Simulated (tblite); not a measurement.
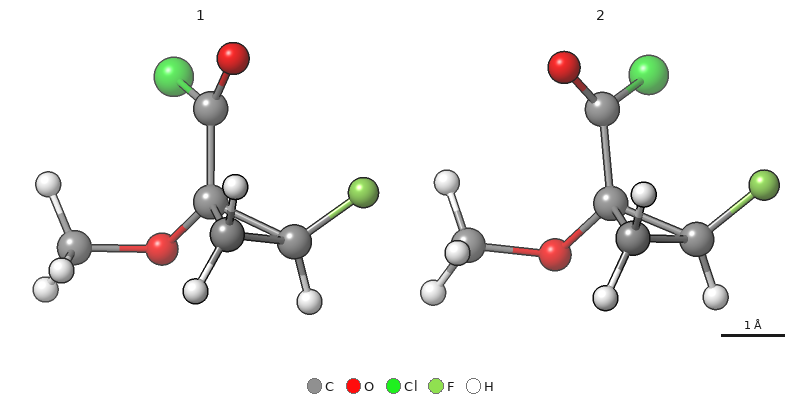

Two geometries of C₅H₆ClFO₂, drawn at one scale. One is the start of a relaxation, the other its converged end. A ball-and-stick model, seen at a tilt.

All numbers below come from GFN2-xTB geometry optimisation, gas phase in tblite. 

Q: Which geometry has the lower energy?

A: Structure 1 is the relaxed one. The energy falls by 31.6 kJ/mol in 75 geometry steps. The Cl atom moves most after the best rigid fit: 1.19 Å. Largest moves by element: Cl 1.19 Å, O 1.11 Å, H 0.34 Å, F 0.14 Å, C 0.14 Å. Among the contacts that change: C–O 1.445 → 1.382 Å, C–F 1.382 → 1.350 Å, C–Cl 1.731 → 1.757 Å, C–O 1.213 → 1.187 Å. Bond angles that change, for instance: C–C–O 119.7° → 126.8°, O–C–Cl 127.4° → 121.1°, C–C–C 120.1° → 115.5°. Groups turn about C–C by about 55°.

The GFN2-xTB geometry optimisation behind this (15 atoms in its input) took 0.54 s (wall time) on one thread of Arm Neoverse V1, with a peak memory of 0.18 GiB. The host was shared with other jobs.
